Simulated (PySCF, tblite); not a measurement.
# CH₂BN− (doublet): changes of charge

What do calculations give for the changes of charge of CH₂BN− (doublet) (`[BH2-]C#N`)?

Programs: tblite 0.8.0 and PySCF 2.14.0, with routines of our own; each step states its level. All values are computed. Atoms count from 0.

## Step 1: The starting structure

5 atoms, charge -1, multiplicity 2; geometry from: start built from the parent or by distance geometry.

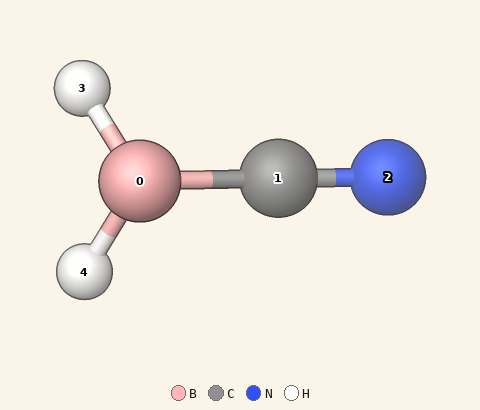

The starting geometry (boron pink, carbon grey, nitrogen blue, hydrogen white).

## Step 2: Optimising the geometry with GFN2-xTB

What the job is given:

```
{"job": {"kind": "relax", "xc": "GFN2-xTB", "basis": "xTB"}, "charge": -1, "multiplicity": 2}
B     -0.618600     0.002200     0.342600
C      0.884800    -0.009600     0.058500
N      2.063900    -0.032200    -0.101400
H     -1.144200     0.987900    -0.168300
H     -1.168700    -0.942600    -0.165800
```

Command:

```
> OMP_NUM_THREADS=1 python redox_run.py task.json out
```

One launch serves the whole session: the jobs run in the order shown.

Standard output:

```text
step      E/eV     max force
  0    -201.41038    2.315
  1    -201.50188    1.762
  2    -201.53656    5.157
  3    -201.69977    1.153
  4    -201.75222    1.013
  5    -201.81959    0.566
  6    -201.82634    0.486
  7    -201.84910    1.002
  8    -201.85652    0.700
  9    -201.86285    0.075
 10    -201.86299    0.017
 11    -201.86300    0.015
 12    -201.86301    0.011
 13    -201.86302    0.011
 14    -201.86302    0.006
```

Along the way:

```
step  energy from step 0 (eV)  largest force (eV/Å)
   0                   0.0000                2.3152
   1                  -0.0915                1.7620
   2                  -0.1262                5.1574
   3                  -0.2894                1.1533
   4                  -0.3418                1.0126
   5                  -0.4092                0.5659
   6                  -0.4160                0.4855
   7                  -0.4387                1.0020
   8                  -0.4461                0.6996
   9                  -0.4525                0.0749
  10                  -0.4526                0.0175
  11                  -0.4526                0.0147
  12                  -0.4526                0.0110
  13                  -0.4526                0.0112
  14                  -0.4526                0.0064
```

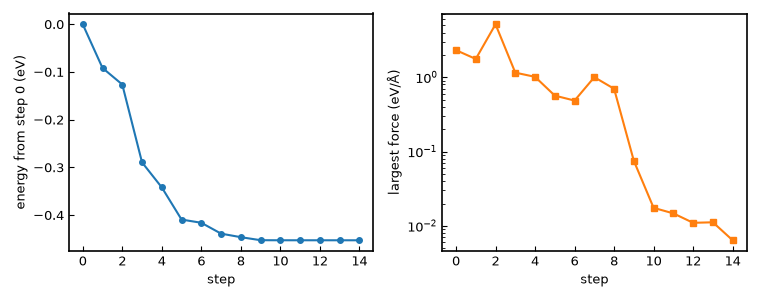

Energy and largest force along the relaxation.

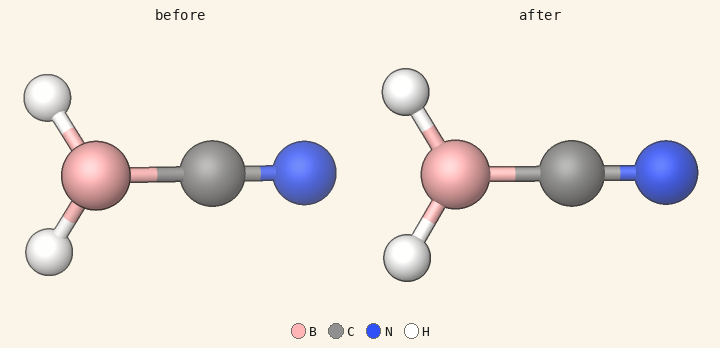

The geometry before (left) and after (right).

Close pairs (by a distance rule), those that changed most:

```
 bond  before (Å)  after (Å)  change (Å)
B0–C1       1.530      1.464      -0.066
B0–H3       1.228      1.209      -0.019
B0–H4       1.206      1.210      +0.004
C1–N2       1.190      1.188      -0.002
```

The final coordinates are the input of the step that follows.

## Step 3: Vibrational analysis with GFN2-xTB

What the job is given:

```
{"job": {"kind": "ir", "xc": "GFN2-xTB", "basis": "xTB"}, "charge": -1, "multiplicity": 2}
B     -0.571846     0.010401    -0.011364
C      0.891784    -0.012476    -0.000509
N      2.079637    -0.031204     0.008488
H     -1.175636     1.058122    -0.013016
H     -1.206696    -1.019138    -0.017970
```

Standard output:

```text
mode    cm-1     km/mol
  1     319.6     23.49
  2     369.2     25.11
  3     571.6     72.30
  4     808.3     19.72
  5     980.8     30.02
  6    1199.1    119.09
  7    2113.3    543.02
  8    2203.9    626.59
  9    2284.1    266.22
ZPE 64.897  H(298)-E 77.560  G(298)-E 2.162 kJ/mol  S 252.88 J/(mol K)
```

Which atoms move in the most intense modes:

```
cm⁻¹  km/mol                               atoms
 320    23.5  C1 50 %, N2 21 %, H3 14 %, H4 14 %
 369    25.1                    C1 68 %, N2 20 %
 572    72.3           H3 37 %, H4 37 %, B0 25 %
 981    30.0  B0 28 %, N2 22 %, H4 22 %, H3 22 %
1199   119.1           B0 38 %, H4 28 %, H3 28 %
2113   543.0                    C1 59 %, N2 35 %
2204   626.6           H4 46 %, H3 44 %, B0 10 %
2284   266.2                    H3 47 %, H4 44 %
```

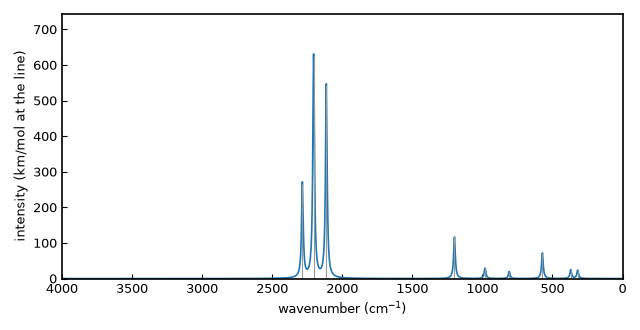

The infrared spectrum from these modes, unscaled. Lines are broadened to a width of 14 cm⁻¹ (Lorentzian).

## Step 4: Optimising the geometry at PBE0-D3(BJ)/ma-def2-SVP

What the job is given:

```
{"job": {"xc": "PBE0", "basis": "ma-def2-SVP", "d3": "d3bj", "grid": 1, "kind": "geom"}, "charge": -1, "multiplicity": 2}
B     -0.571846     0.010401    -0.011364
C      0.891784    -0.012476    -0.000509
N      2.079637    -0.031204     0.008488
H     -1.175636     1.058122    -0.013016
H     -1.206696    -1.019138    -0.017970
```

Standard output:

```text
step   0  E = -118.67840981  max force = 0.041874
step   1  E = -118.68022921  max force = 0.005356
step   2  E = -118.68027109  max force = 0.000573
step   3  E = -118.68027200  max force = 0.000038
optimisation converged
```

Run time: 4.5 s. Hardware: 1 thread of Arm Neoverse V1, shared host.

Step by step:

```
step  energy from step 0 (eV)  largest force component (eV/Å)
   0                   0.0000                          2.1532
   1                  -0.0495                          0.2754
   2                  -0.0506                          0.0295
   3                  -0.0507                          0.0020
```

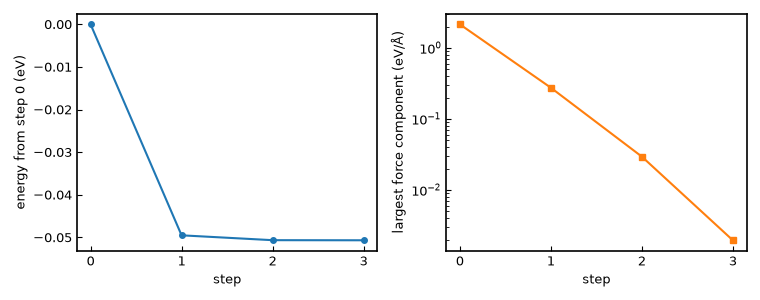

Energy and force, step by step.

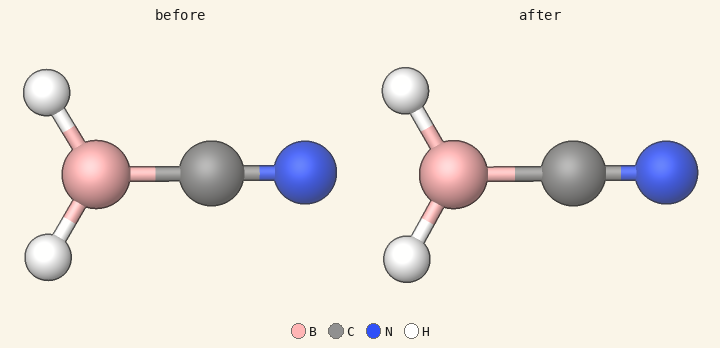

The geometry before (left) and after (right).

Distances of close pairs at the start and the end, largest changes first:

```
 bond  before (Å)  after (Å)  change (Å)
B0–C1       1.464      1.520      +0.056
B0–H3       1.209      1.220      +0.011
B0–H4       1.210      1.220      +0.011
C1–N2       1.188      1.180      -0.008
```

The next job starts from the end point, and lists it.

```
                         at the end point                value
  point group (found at 0.08 Å tolerance)                  C2v
rotational constants (GHz, main isotopes)  222.4, 9.447, 9.062
                                     ⟨S²⟩                0.760
```

## Step 5: Harmonic vibrations (CH2BN− (doublet)): PBE0-D3(BJ)/ma-def2-SVP

What the job is given:

```
{"job": {"xc": "PBE0", "basis": "ma-def2-SVP", "d3": "d3bj", "grid": 2, "kind": "hessian"}, "charge": -1, "multiplicity": 2}
B     -0.600249     0.010662    -0.012910
C      0.919579    -0.013201    -0.001105
N      2.099518    -0.031824     0.007816
H     -1.184766     1.081627    -0.015067
H     -1.217911    -1.041499    -0.019915
```

Standard output:

```text
coarse grid: 4480 points
cycle   1  E = -118.6178430769  dE =  4.391e-02  |g| = 2.411e-01  |ddm| = 1.867e+00
cycle   2  E = -118.5905789140  dE =  2.726e-02  |g| = 3.764e-01  |ddm| = 7.610e-01
cycle   3  E = -118.6584749228  dE = -6.790e-02  |g| = 1.048e-01  |ddm| = 3.953e-01
cycle   4  E = -118.6644182307  dE = -5.943e-03  |g| = 1.994e-02  |ddm| = 1.149e-01
cycle   5  E = -118.6646761776  dE = -2.579e-04  |g| = 7.090e-03  |ddm| = 3.147e-02
cycle   6  E = -118.6647207969  dE = -4.462e-05  |g| = 2.399e-03  |ddm| = 1.210e-02
cycle   7  E = -118.6647354677  dE = -1.467e-05  |g| = 8.417e-04  |ddm| = 7.895e-03
cycle   8  E = -118.6647380173  dE = -2.550e-06  |g| = 3.615e-04  |ddm| = 3.249e-03
final grid: 44152 points
cycle   9  E = -118.6802750096  dE = -8.636e-06  |g| = 2.090e-03  |ddm| = 1.449e-02
cycle  10  E = -118.6802755015  dE = -4.918e-07  |g| = 2.103e-03  |ddm| = 5.895e-03
cycle  11  E = -118.6802782582  dE = -2.757e-06  |g| = 5.216e-04  |ddm| = 2.759e-03
cycle  12  E = -118.6802783998  dE = -1.417e-07  |g| = 1.905e-04  |ddm| = 5.256e-04
cycle  13  E = -118.6802784513  dE = -5.142e-08  |g| = 1.074e-04  |ddm| = 4.042e-04
cycle  14  E = -118.6802784754  dE = -2.414e-08  |g| = 3.461e-05  |ddm| = 3.599e-04
cycle  15  E = -118.6802784787  dE = -3.312e-09  |g| = 1.071e-05  |ddm| = 1.278e-04
cycle  16  E = -118.6802784791  dE = -3.720e-10  |g| = 2.835e-06  |ddm| = 4.783e-05
cycle  17  E = -118.6802784791  dE = -1.833e-11  |g| = 7.397e-07  |ddm| = 1.193e-05
converged SCF energy = -118.6802784791

mode    cm-1
  1     369.9
  2     423.4
  3     516.7
  4     840.2
  5     882.8
  6    1136.7
  7    2142.7
  8    2482.2
  9    2550.8
ZPE 67.861  H(298)-E 80.366  G(298)-E 5.186 kJ/mol  S 252.16 J/(mol K)
```

Run time: 26 s. Hardware: 1 thread of Arm Neoverse V1, shared host; peak memory 0.84 GiB.

Zero-point energy 67.86 kJ/mol (xTB gave 64.90).

## Step 6: Single point (CH₂BN− (doublet)): PBE0-D3(BJ)/ma-def2-TZVP

Geometry: PBE0-D3(BJ)/ma-def2-SVP.

What the job is given:

```
{"job": {"kind": "sp", "xc": "PBE0", "basis": "ma-def2-TZVP", "d3": "d3bj", "grid": 2}, "charge": -1, "multiplicity": 2}
B     -0.600249     0.010662    -0.012910
C      0.919579    -0.013201    -0.001105
N      2.099518    -0.031824     0.007816
H     -1.184766     1.081627    -0.015067
H     -1.217911    -1.041499    -0.019915
```

Standard output:

```text
coarse grid: 4480 points
cycle   1  E = -118.7601615217  dE =  6.323e-02  |g| = 2.692e-01  |ddm| = 1.262e+00
cycle   2  E = -118.7248612320  dE =  3.530e-02  |g| = 4.167e-01  |ddm| = 7.947e-01
cycle   3  E = -118.8073369574  dE = -8.248e-02  |g| = 1.136e-01  |ddm| = 4.716e-01
cycle   4  E = -118.8136732372  dE = -6.336e-03  |g| = 2.964e-02  |ddm| = 9.612e-02
cycle   5  E = -118.8141595662  dE = -4.863e-04  |g| = 8.006e-03  |ddm| = 2.336e-02
cycle   6  E = -118.8142113482  dE = -5.178e-05  |g| = 2.803e-03  |ddm| = 8.583e-03
cycle   7  E = -118.8142287843  dE = -1.744e-05  |g| = 9.715e-04  |ddm| = 6.979e-03
cycle   8  E = -118.8142318065  dE = -3.022e-06  |g| = 4.191e-04  |ddm| = 2.617e-03
final grid: 44152 points
cycle   9  E = -118.8091003878  dE = -1.728e-05  |g| = 2.596e-03  |ddm| = 2.311e-02
cycle  10  E = -118.8091011040  dE = -7.162e-07  |g| = 2.372e-03  |ddm| = 4.478e-03
cycle  11  E = -118.8091045921  dE = -3.488e-06  |g| = 2.553e-04  |ddm| = 2.580e-03
cycle  12  E = -118.8091046769  dE = -8.477e-08  |g| = 1.610e-04  |ddm| = 3.924e-04
cycle  13  E = -118.8091047236  dE = -4.670e-08  |g| = 7.782e-05  |ddm| = 2.663e-04
cycle  14  E = -118.8091047383  dE = -1.470e-08  |g| = 9.652e-05  |ddm| = 2.435e-04
cycle  15  E = -118.8091047437  dE = -5.436e-09  |g| = 1.563e-05  |ddm| = 7.361e-05
converged SCF energy = -118.8091047437
```

Run time: 2.7 s. Hardware: 1 thread of Arm Neoverse V1, shared host.

## Step 7: Single point (CH₂BN): PBE0-D3(BJ)/ma-def2-TZVP

Geometry: PBE0-D3(BJ)/ma-def2-SVP, that of another charge or spin state.

What the job is given:

```
{"job": {"kind": "sp", "xc": "PBE0", "basis": "ma-def2-TZVP", "d3": "d3bj", "grid": 2}, "charge": 0, "multiplicity": 1}
B     -0.600249     0.010662    -0.012910
C      0.919579    -0.013201    -0.001105
N      2.099518    -0.031824     0.007816
H     -1.184766     1.081627    -0.015067
H     -1.217911    -1.041499    -0.019915
```

Standard output:

```text
coarse grid: 4480 points
cycle   1  E = -118.7442590329  dE =  7.914e-02  |g| = 2.583e-01  |ddm| = 1.730e+00
cycle   2  E = -118.6635926665  dE =  8.067e-02  |g| = 6.476e-01  |ddm| = 5.903e-01
cycle   3  E = -118.7626805018  dE = -9.909e-02  |g| = 2.736e-02  |ddm| = 3.363e-01
cycle   4  E = -118.7627957199  dE = -1.152e-04  |g| = 1.847e-02  |ddm| = 3.257e-02
cycle   5  E = -118.7628789824  dE = -8.326e-05  |g| = 1.259e-03  |ddm| = 1.230e-02
cycle   6  E = -118.7628794944  dE = -5.120e-07  |g| = 3.184e-04  |ddm| = 1.463e-03
final grid: 44152 points
cycle   7  E = -118.7577814218  dE = -1.531e-05  |g| = 3.379e-03  |ddm| = 2.938e-02
cycle   8  E = -118.7577789089  dE =  2.513e-06  |g| = 4.790e-03  |ddm| = 5.061e-03
cycle   9  E = -118.7577831611  dE = -4.252e-06  |g| = 2.095e-03  |ddm| = 3.311e-03
cycle  10  E = -118.7577841592  dE = -9.981e-07  |g| = 1.461e-04  |ddm| = 1.046e-03
cycle  11  E = -118.7577841640  dE = -4.817e-09  |g| = 3.706e-05  |ddm| = 1.159e-04
converged SCF energy = -118.7577841640
```

Run time: 1.1 s. Hardware: 1 thread of Arm Neoverse V1, shared host.

## Step 8: Relaxing the molecule with GFN2-xTB

This step treats CH2BN, `BC#N`.

What the job is given:

```
{"job": {"kind": "relax", "xc": "GFN2-xTB", "basis": "xTB"}, "charge": 0, "multiplicity": 1}
B     -0.584000     0.004500    -0.018200
C      0.908800    -0.004500    -0.024100
N      2.117000    -0.039400     0.011000
H     -1.187300     1.096200    -0.035700
H     -1.221100    -1.045300    -0.008600
```

Standard output:

```text
step      E/eV     max force
  0    -196.97677    6.121
  1    -196.12511   22.357
  2    -197.21456    2.491
  3    -197.25357    1.146
  4    -197.27627    0.789
  5    -197.27926    0.436
  6    -197.28022    0.036
  7    -197.28028    0.032
  8    -197.28054    0.060
  9    -197.28058    0.029
 10    -197.28059    0.014
 11    -197.28060    0.016
 12    -197.28062    0.024
 13    -197.28063    0.017
 14    -197.28063    0.008
```

The steps of the relaxation: (the energy doesn't fall at every step)

```
step  energy from step 0 (eV)  largest force (eV/Å)
   0                   0.0000                6.1211
   1                   0.8517               22.3567
   2                  -0.2378                2.4907
   3                  -0.2768                1.1456
   4                  -0.2995                0.7887
   5                  -0.3025                0.4360
   6                  -0.3035                0.0355
   7                  -0.3035                0.0324
   8                  -0.3038                0.0595
   9                  -0.3038                0.0294
  10                  -0.3038                0.0143
  11                  -0.3038                0.0165
  12                  -0.3039                0.0244
  13                  -0.3039                0.0166
  14                  -0.3039                0.0081
```

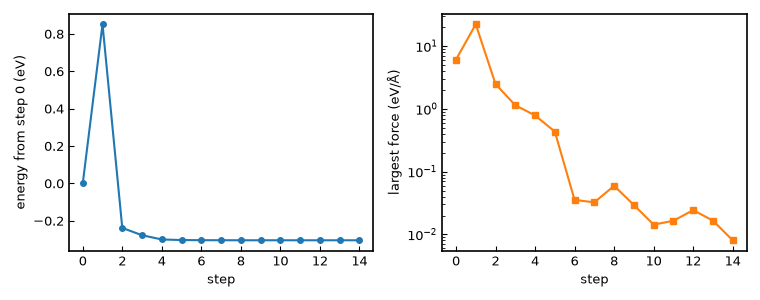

Energy and largest force along the relaxation.

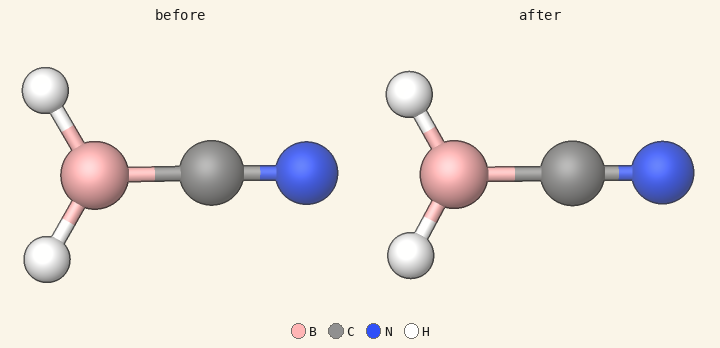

The geometry before (left) and after (right).

Distances of close pairs at the start and the end, largest changes first:

```
 bond  before (Å)  after (Å)  change (Å)
B0–H3       1.247      1.166      -0.081
B0–H4       1.228      1.167      -0.061
C1–N2       1.209      1.150      -0.060
B0–C1       1.493      1.511      +0.018
```

The final coordinates are the input of the step that follows.

## Step 9: Infrared spectrum with GFN2-xTB

What the job is given:

```
{"job": {"kind": "ir", "xc": "GFN2-xTB", "basis": "xTB"}, "charge": 0, "multiplicity": 1}
B     -0.602207     0.013066    -0.020092
C      0.908576    -0.012469    -0.009884
N      2.058007    -0.033947     0.001508
H     -1.148374     1.043665    -0.036432
H     -1.182587    -0.998845    -0.010650
```

Standard output:

```text
mode    cm-1     km/mol
  1     292.4     11.60
  2     316.7      5.97
  3     775.3    164.50
  4     813.3      2.17
  5     905.8      2.20
  6    1151.1     27.96
  7    2333.3     13.25
  8    2661.8     43.46
  9    2710.2     71.32
ZPE 71.535  H(298)-E 84.243  G(298)-E 10.408 kJ/mol  S 247.64 J/(mol K)
```

Which atoms move in the most intense modes:

```
cm⁻¹  km/mol                               atoms
 292    11.6                    C1 63 %, N2 20 %
 317     6.0  C1 50 %, N2 21 %, H4 14 %, H3 14 %
 775   164.5           H4 33 %, H3 33 %, B0 28 %
 906     2.2  B0 39 %, N2 21 %, H4 15 %, H3 15 %
1151    28.0           H4 35 %, H3 34 %, B0 28 %
2333    13.2                    C1 59 %, N2 41 %
2662    43.5                    H4 49 %, H3 47 %
2710    71.3           H3 45 %, H4 44 %, B0 12 %
```

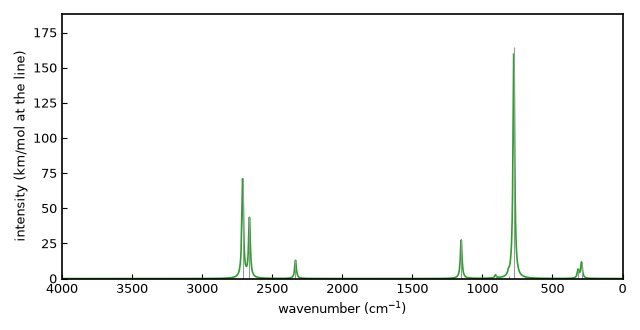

The infrared spectrum from these modes, unscaled. Lines are broadened to a width of 14 cm⁻¹ (Lorentzian).

## Step 10: Relaxing the molecule at PBE0-D3(BJ)/ma-def2-SVP

This step treats CH2BN, `BC#N`.

What the job is given:

```
{"job": {"xc": "PBE0", "basis": "ma-def2-SVP", "d3": "d3bj", "grid": 1, "kind": "geom"}, "charge": 0, "multiplicity": 1}
B     -0.602207     0.013066    -0.020092
C      0.908576    -0.012469    -0.009884
N      2.058007    -0.033947     0.001508
H     -1.148374     1.043665    -0.036432
H     -1.182587    -0.998845    -0.010650
```

Standard output:

```text
step   0  E = -118.62739219  max force = 0.031420
step   1  E = -118.62912133  max force = 0.002419
step   2  E = -118.62912831  max force = 0.000083
optimisation converged
```

Wall time 2 s (1 thread of Arm Neoverse V1, shared host).

Relaxation path:

```
step  energy from step 0 (eV)  largest force component (eV/Å)
   0                   0.0000                          1.6157
   1                  -0.0471                          0.1244
   2                  -0.0472                          0.0043
```

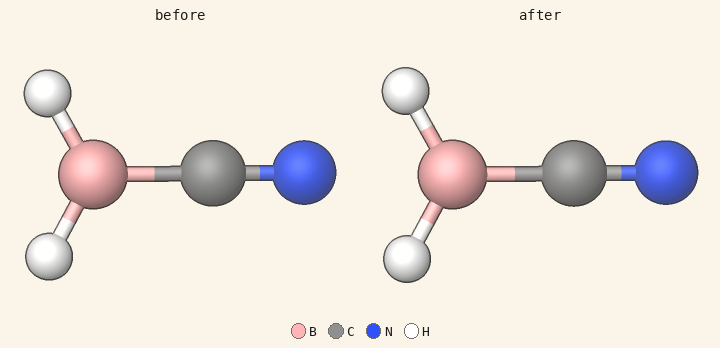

Before and after, at one scale.

Distances of close pairs at the start and the end, largest changes first:

```
 bond  before (Å)  after (Å)  change (Å)
B0–H3       1.166      1.202      +0.035
B0–H4       1.167      1.202      +0.035
B0–C1       1.511      1.530      +0.019
C1–N2       1.150      1.162      +0.012
```

The end geometry stands in the next job.

```
                         at the end point                value
  point group (found at 0.08 Å tolerance)                  C2v
rotational constants (GHz, main isotopes)  226.8, 9.523, 9.139
                        dipole moment (D)                 2.81
```

## Step 11: Harmonic vibrations (CH2BN, BC#N): PBE0-D3(BJ)/ma-def2-SVP

What the job is given:

```
{"job": {"xc": "PBE0", "basis": "ma-def2-SVP", "d3": "d3bj", "grid": 2, "kind": "hessian"}, "charge": 0, "multiplicity": 1}
B     -0.604938     0.013601    -0.020586
C      0.924694    -0.013326    -0.007540
N      2.086545    -0.034331     0.002900
H     -1.167968     1.074888    -0.038593
H     -1.204705    -1.027495    -0.012311
```

Standard output:

```text
coarse grid: 4480 points
cycle   1  E = -118.5952651413  dE =  1.015e-01  |g| = 2.506e-01  |ddm| = 2.592e+00
cycle   2  E = -118.5187630484  dE =  7.650e-02  |g| = 6.261e-01  |ddm| = 8.684e-01
cycle   3  E = -118.6134762384  dE = -9.471e-02  |g| = 2.225e-02  |ddm| = 4.485e-01
cycle   4  E = -118.6135780861  dE = -1.018e-04  |g| = 1.423e-02  |ddm| = 4.170e-02
cycle   5  E = -118.6136325691  dE = -5.448e-05  |g| = 7.564e-04  |ddm| = 1.727e-02
cycle   6  E = -118.6136327964  dE = -2.273e-07  |g| = 1.053e-04  |ddm| = 1.519e-03
final grid: 44152 points
cycle   7  E = -118.6291318276  dE = -9.631e-06  |g| = 2.954e-03  |ddm| = 1.954e-02
cycle   8  E = -118.6291296869  dE =  2.141e-06  |g| = 4.436e-03  |ddm| = 7.183e-03
cycle   9  E = -118.6291337643  dE = -4.077e-06  |g| = 1.655e-03  |ddm| = 4.112e-03
cycle  10  E = -118.6291344255  dE = -6.612e-07  |g| = 9.274e-05  |ddm| = 1.311e-03
cycle  11  E = -118.6291344279  dE = -2.363e-09  |g| = 1.809e-05  |ddm| = 1.371e-04
cycle  12  E = -118.6291344280  dE = -1.216e-10  |g| = 5.022e-06  |ddm| = 3.126e-05
cycle  13  E = -118.6291344280  dE = -7.503e-12  |g| = 4.084e-07  |ddm| = 5.812e-06
converged SCF energy = -118.6291344280

mode    cm-1
  1     305.1
  2     329.8
  3     863.5
  4     888.1
  5     982.4
  6    1193.1
  7    2344.7
  8    2631.0
  9    2740.7
ZPE 73.441  H(298)-E 85.912  G(298)-E 12.316 kJ/mol  S 246.84 J/(mol K)
```

Run time: 13 s. Hardware: 1 thread of Arm Neoverse V1, shared host; peak memory 0.84 GiB.

Zero-point energy 73.44 kJ/mol (xTB gave 71.53).

[end of part 1 of 3]
